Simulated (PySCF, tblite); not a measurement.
# H4OS4Tc−: geometry, vibrations, single-point energies

Aim: compute the geometry, vibrations, single-point energies of H4OS4Tc− (`[O]=[Tc-]([SH])([SH])([SH])[SH]`).

Computed with tblite 0.8.0 and PySCF 2.14.0 and routines of our own; the level stands in each step. Atoms count from 0.

5 further runs of the same task are left out: 5 for a known fault of the program.

### 1 The system as given

10 atoms, charge -1, multiplicity 1; geometry from: start built from the parent or by distance geometry.

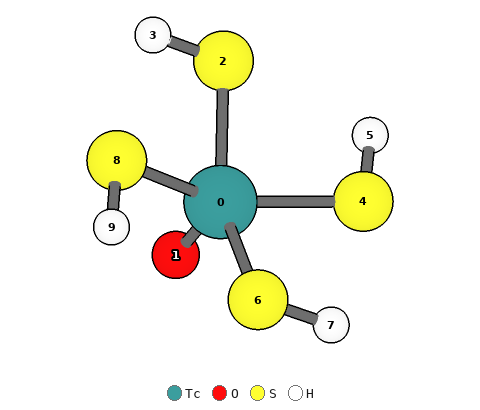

The starting geometry (technetium teal, oxygen red, sulfur yellow, hydrogen white); sticks join atoms by distance alone.

### 2 Geometry optimisation with GFN2-xTB

The job: settings as JSON, then the geometry in Å.

```
{"job": {"kind": "relax", "xc": "GFN2-xTB", "basis": "xTB"}, "charge": -1, "multiplicity": 1}
Tc    -0.172500    -0.002700     0.358100
O     -0.956200     0.025200     1.792900
S      2.134100     0.310700     0.761700
H      2.530600    -0.909900     0.941900
S     -0.144100     2.223000    -0.414100
H      0.960500     2.688200     0.120100
S     -1.838400    -0.315900    -1.303100
H     -2.225400     0.928400    -1.527400
S      0.421800    -2.239200    -0.098100
H     -0.692600    -2.698400    -0.677000
```

The run is started by

```console
> OMP_NUM_THREADS=1 python redox_run.py task.json out
```

The driver reads the jobs from task.json and runs them one after another.

The program printed:

```text
step      E/eV     max force
  0    -603.87588    0.709
  1    -603.88864    0.222
  2    -603.89086    0.094
  3    -603.89133    0.083
  4    -603.89212    0.081
  5    -603.89256    0.079
  6    -603.89286    0.067
  7    -603.89299    0.032
  8    -603.89306    0.024
  9    -603.89310    0.020
 10    -603.89315    0.027
 11    -603.89320    0.025
 12    -603.89325    0.016
 13    -603.89327    0.011
 14    -603.89328    0.009
```

Hardware: 1 thread of Arm Neoverse V1, shared host.

Along the way:

```tsv
step	energy from step 0 (eV)	largest force (eV/Å)
0	0.0000	0.7094
1	-0.0128	0.2220
2	-0.0150	0.0945
3	-0.0154	0.0827
4	-0.0162	0.0808
5	-0.0167	0.0794
6	-0.0170	0.0667
7	-0.0171	0.0316
8	-0.0172	0.0244
9	-0.0172	0.0201
10	-0.0173	0.0269
11	-0.0173	0.0246
12	-0.0174	0.0162
13	-0.0174	0.0109
14	-0.0174	0.0091
```

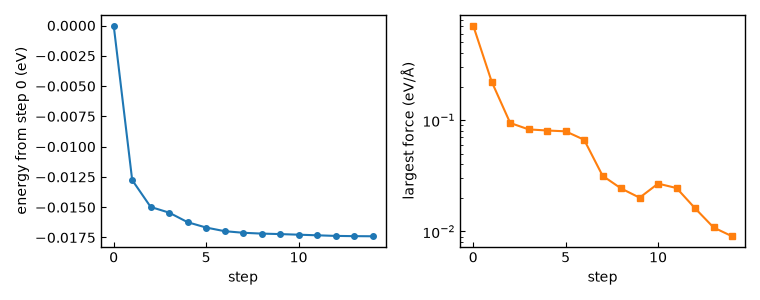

Energy and force, step by step.

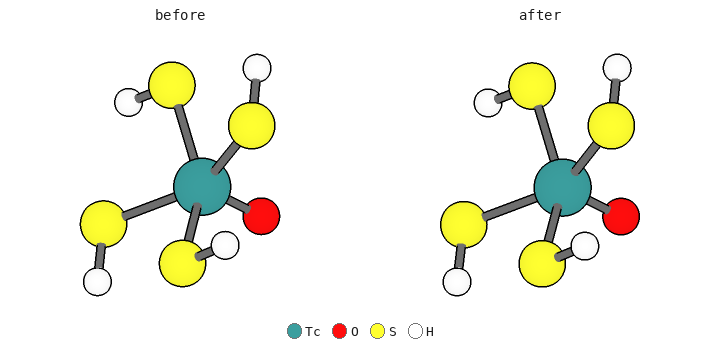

Before and after, at one scale.

Close pairs (by a distance rule), those that changed most:

```tsv
bond	before (Å)	after (Å)	change (Å)
S2–H3	1.296	1.326	+0.030
S4–H5	1.312	1.326	+0.014
Tc0–S6	2.373	2.360	-0.013
S8–H9	1.337	1.326	-0.011
Tc0–S4	2.356	2.360	+0.004
S6–H7	1.322	1.326	+0.004
Tc0–O1	1.635	1.638	+0.003
Tc0–S2	2.363	2.361	-0.002
```

The end geometry stands in the next job.

### 3 Infrared spectrum with GFN2-xTB

The job: settings as JSON, then the geometry in Å.

```
{"job": {"kind": "ir", "xc": "GFN2-xTB", "basis": "xTB"}, "charge": -1, "multiplicity": 1}
Tc    -0.187542     0.003609     0.358006
O     -0.945115     0.013703     1.810181
S      2.118870     0.318585     0.751298
H      2.537737    -0.923595     0.950092
S     -0.139407     2.229023    -0.427493
H      0.970268     2.695181     0.128582
S     -1.833909    -0.318899    -1.302197
H     -2.231688     0.924287    -1.535035
S      0.413017    -2.232610    -0.099815
H     -0.684485    -2.699975    -0.678665
```

The program printed:

```text
mode    cm-1     km/mol
  1      44.6      0.00
  2     130.7      3.47
  3     138.6      3.73
  4     139.4      3.71
  5     163.1      0.00
  6     206.1      2.26
  7     207.1      2.32
  8     252.3      0.00
  9     299.8      5.96
 10     322.4     45.64
 11     322.7     46.04
 12     335.6      0.16
 13     344.7     16.29
 14     345.7     15.17
 15     347.7     95.71
 16     666.9      0.01
 17     683.5      7.45
 18     685.0      7.50
 19     689.0      0.30
 20     936.7     50.10
 21    2431.0      0.24
 22    2448.3    222.87
 23    2448.5    219.53
 24    2461.0      0.02
ZPE 101.985  H(298)-E 133.597  G(298)-E 8.207 kJ/mol  S 420.56 J/(mol K)
```

Hardware: 1 thread of Arm Neoverse V1, shared host.

Which atoms move in the most intense modes:

```tsv
cm⁻¹	km/mol	atoms
322	45.6	Tc0 39 %, S6 19 %, S2 19 %
323	46.0	Tc0 39 %, S8 19 %, S4 19 %
345	16.3	H9 46 %, H5 44 %
346	15.2	H3 50 %, H7 41 %
348	95.7	H7 30 %, H5 22 %, H9 22 %, H3 21 %
937	50.1	O1 86 %, Tc0 14 %
2448	222.9	H7 39 %, H3 39 %
2448	219.5	H9 39 %, H5 39 %
```

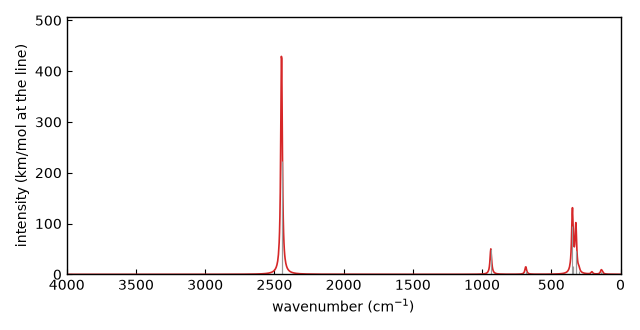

The infrared spectrum from these modes, unscaled. Lines are broadened to a width of 14 cm⁻¹ (Lorentzian).

### 4 Relaxing the molecule at PBE-D3(BJ)/ma-def2-SVP

The job, as its differences from that of step 3:

```diff
@@ -1,2 +1,2 @@
-{"job": {"kind": "ir", "xc": "GFN2-xTB", "basis": "xTB"}, "charge": -1, "multiplicity": 1}
+{"job": {"xc": "PBE", "basis": "ma-def2-SVP", "d3": "d3bj", "grid": 1, "kind": "geom"}, "charge": -1, "multiplicity": 1}
 Tc    -0.187542     0.003609     0.358006
```

The program printed:

```text
step   0  E = -1750.21819062  max force = 0.025444
step   1  E = -1750.22277402  max force = 0.004629
step   2  E = -1750.22307511  max force = 0.001133
step   3  E = -1750.22314488  max force = 0.001125
step   4  E = -1750.22321153  max force = 0.001455
step   5  E = -1750.22324203  max force = 0.000464
step   6  E = -1750.22324198  max force = 0.000187
optimisation converged
```

It took 2.2 min on 1 thread of Arm Neoverse V1, shared host; peak memory 0.57 GiB.

The steps of the relaxation:

```tsv
step	energy from step 0 (eV)	largest force component (eV/Å)
0	0.0000	1.3084
1	-0.1247	0.2380
2	-0.1329	0.0583
3	-0.1348	0.0578
4	-0.1366	0.0748
5	-0.1375	0.0239
6	-0.1375	0.0096
```

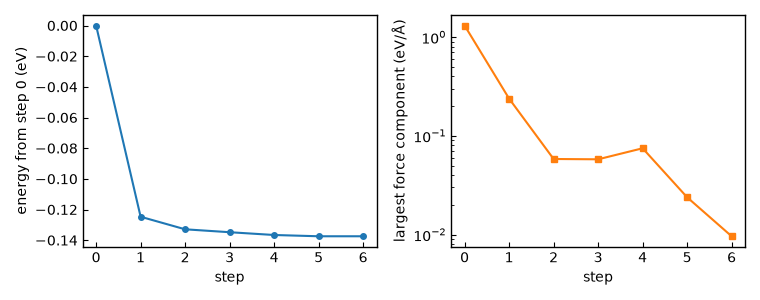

Energy and largest force along the relaxation.

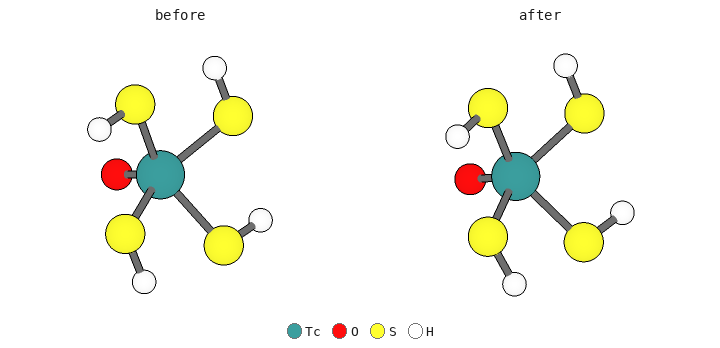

Before and after, at one scale.

Distances of close pairs at the start and the end, largest changes first:

```tsv
bond	before (Å)	after (Å)	change (Å)
S2–H3	1.326	1.372	+0.046
S4–H5	1.326	1.372	+0.046
S8–H9	1.326	1.372	+0.046
S6–H7	1.326	1.371	+0.045
Tc0–O1	1.638	1.667	+0.030
Tc0–S8	2.360	2.356	-0.004
Tc0–S4	2.360	2.357	-0.003
Tc0–S6	2.360	2.359	-0.001
```

The next job starts from the end point, and lists it.

```tsv
at the end point	value
point group (found at 0.08 Å tolerance)	C4
rotational constants (GHz, main isotopes)	1.170, 1.160, 0.751
```

### 5 Single point (H₄OS₄Tc−): BP86-D3(BJ)/ma-def2-SVP

Geometry: PBE-D3(BJ)/ma-def2-SVP.

The job: settings as JSON, then the geometry in Å.

```
{"job": {"kind": "sp", "xc": "BP86", "basis": "ma-def2-SVP", "d3": "d3bj", "grid": 2}, "charge": -1, "multiplicity": 1}
Tc    -0.232410    -0.019348     0.423539
O     -1.026764    -0.091600     1.887838
S      2.078912     0.216404     0.840792
H      2.523767    -1.081457     0.845978
S     -0.103584     2.235706    -0.250677
H      1.110642     2.628683     0.252046
S     -1.847532    -0.187008    -1.287443
H     -2.136604     1.125296    -1.559538
S      0.356396    -2.209175    -0.217104
H     -0.708343    -2.605929    -0.985490
```

The program printed:

```text
coarse grid: 48504 points
cycle   1  E = -1750.6452242598  dE = -7.861e+00  |g| = 1.457e+00  |ddm| = 5.320e+00
cycle   2  E = -1731.8285329546  dE =  1.882e+01  |g| = 4.990e+00  |ddm| = 9.421e+01
cycle   3  E = -1748.8704617139  dE = -1.704e+01  |g| = 3.025e+00  |ddm| = 9.472e+01
cycle   4  E = -1748.5064797938  dE =  3.640e-01  |g| = 3.218e+00  |ddm| = 2.695e-01
cycle   5  E = -1748.5374373110  dE = -3.096e-02  |g| = 3.201e+00  |ddm| = 5.375e-01
cycle   6  E = -1748.5421830656  dE = -4.746e-03  |g| = 3.194e+00  |ddm| = 1.103e+00
cycle   7  E = -1748.9761107658  dE = -4.339e-01  |g| = 2.964e+00  |ddm| = 1.336e+00
cycle   8  E = -1748.6433505812  dE =  3.328e-01  |g| = 3.076e+00  |ddm| = 2.073e+00
cycle   9  E = -1749.5670270495  dE = -9.237e-01  |g| = 2.551e+00  |ddm| = 2.295e+00
cycle  10  E = -1749.3392431840  dE =  2.278e-01  |g| = 2.708e+00  |ddm| = 1.941e+00
cycle  11  E = -1745.1130229626  dE =  4.226e+00  |g| = 3.973e+00  |ddm| = 2.262e+01
cycle  12  E = -1750.6669833389  dE = -5.554e+00  |g| = 1.594e+00  |ddm| = 2.273e+01
cycle  13  E = -1750.8563072835  dE = -1.893e-01  |g| = 1.425e+00  |ddm| = 2.548e+00
cycle  14  E = -1751.2346803221  dE = -3.784e-01  |g| = 3.128e-01  |ddm| = 1.393e+00
cycle  15  E = -1751.2416507490  dE = -6.970e-03  |g| = 2.282e-01  |ddm| = 4.760e-01
cycle  16  E = -1751.2516006505  dE = -9.950e-03  |g| = 1.163e-01  |ddm| = 3.183e-01
cycle  17  E = -1751.2546810006  dE = -3.080e-03  |g| = 4.429e-02  |ddm| = 1.485e-01
cycle  18  E = -1751.2550668880  dE = -3.859e-04  |g| = 7.630e-03  |ddm| = 5.100e-02
cycle  19  E = -1751.2550834536  dE = -1.657e-05  |g| = 1.949e-03  |ddm| = 1.495e-02
cycle  20  E = -1751.2550847466  dE = -1.293e-06  |g| = 6.425e-04  |ddm| = 3.522e-03
final grid: 93904 points
cycle  21  E = -1751.2550165784  dE =  1.805e-06  |g| = 3.038e-03  |ddm| = 4.785e-03
cycle  22  E = -1751.2549604086  dE =  5.617e-05  |g| = 1.689e-02  |ddm| = 1.523e-02
cycle  23  E = -1751.2550182904  dE = -5.788e-05  |g| = 9.414e-04  |ddm| = 1.222e-02
cycle  24  E = -1751.2550184979  dE = -2.075e-07  |g| = 3.943e-04  |ddm| = 1.334e-03
cycle  25  E = -1751.2550185383  dE = -4.048e-08  |g| = 6.432e-05  |ddm| = 5.611e-04
cycle  26  E = -1751.2550185429  dE = -4.592e-09  |g| = 7.038e-06  |ddm| = 1.175e-04
converged SCF energy = -1751.2550185429
```

Run time: 33 s. Hardware: 1 thread of Arm Neoverse V1, shared host; peak memory 0.47 GiB.

### 6 Single point (H₄OS₄Tc radical): BP86-D3(BJ)/ma-def2-SVP

Geometry: PBE-D3(BJ)/ma-def2-SVP, that of another charge or spin state.

The job, as its differences from that of step 5:

```diff
@@ -1,2 +1,2 @@
-{"job": {"kind": "sp", "xc": "BP86", "basis": "ma-def2-SVP", "d3": "d3bj", "grid": 2}, "charge": -1, "multiplicity": 1}
+{"job": {"kind": "sp", "xc": "BP86", "basis": "ma-def2-SVP", "d3": "d3bj", "grid": 2}, "charge": 0, "multiplicity": 2}
 Tc    -0.232410    -0.019348     0.423539
```

The program printed:

```text
final grid: 93904 points
cycle   1  E = -1751.1081351682  dE =  1.607e-07  |g| = 5.365e-04  |ddm| = 2.278e-03
cycle   2  E = -1751.1081021073  dE =  3.306e-05  |g| = 7.806e-03  |ddm| = 3.273e-02
cycle   3  E = -1751.1081352818  dE = -3.317e-05  |g| = 2.585e-04  |ddm| = 3.044e-02
cycle   4  E = -1751.1081353240  dE = -4.215e-08  |g| = 8.785e-05  |ddm| = 5.597e-04
cycle   5  E = -1751.1081353301  dE = -6.096e-09  |g| = 2.166e-05  |ddm| = 1.968e-04
converged SCF energy = -1751.1081353301
```

Run time: 7.5 min. Hardware: 1 thread of Arm Neoverse V1, shared host; peak memory 0.71 GiB.

(Part 1 of 2 ends here.)
